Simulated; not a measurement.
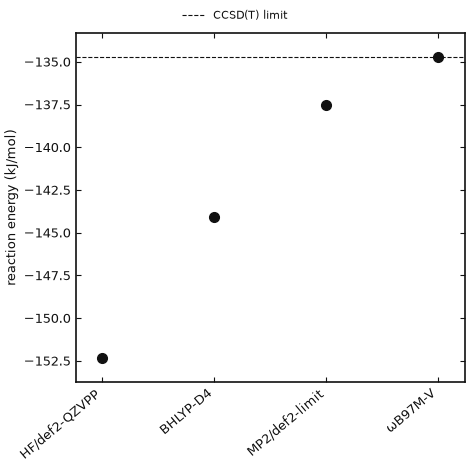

Electronic reaction energy of CH₆AlNO ([CH3][Al]([NH2])[OH]) + H₂O (O) → AlNH₄O₂ ([NH2][Al]([OH])[OH]) + CH₄ (C) (SMILES in brackets) at several levels (functionals in def2-TZVPP unless a basis is named), isolated molecules at PBE0-D4 triple-zeta geometries, minima by their frequencies, no zero-point or thermal terms. The line is frozen-core CCSD(T) at the basis limit (MP2 extrapolated from triple and quadruple zeta, plus CCSD(T) less MP2 in a smaller set).

Which level comes closest to the line (CCSD(T) limit), and which misses most?

Answer. Closest ωB97M-V (−134.7 kJ/mol), against −134.7 kJ/mol; farthest HF/def2-QZVPP (−152.3 kJ/mol).

What range do the values span, the line included?

Answer. From −152.3 kJ/mol (HF/def2-QZVPP) to −134.7 kJ/mol (ωB97M-V).
